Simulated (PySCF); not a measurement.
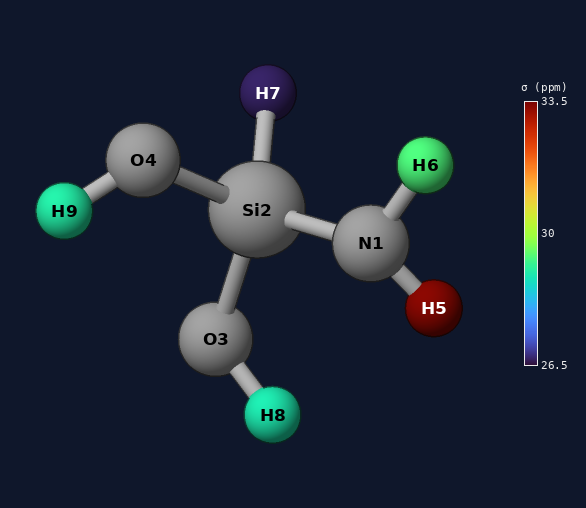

Atoms are coloured by their isotropic NMR shieldings (H only, the others grey). Geometry: a frame of a GFN2-xTB molecular-dynamics simulation, not a minimum. Level of theory: GIAO PBE0/pcSseg-1 NMR shielding, non-relativistic, gas phase (PySCF 2.14.0).

Give the isotropic NMR shieldings of the H atoms atom by atom.

```
atom  σ (ppm)
  H5    33.39
  H6    29.37
  H7    26.67
  H8    28.91
  H9    29.01
```

The PBE0/pcSseg-1 NMR shielding run behind this (9 atoms in its input) took 16 s (wall time) on one thread (processor not recorded).
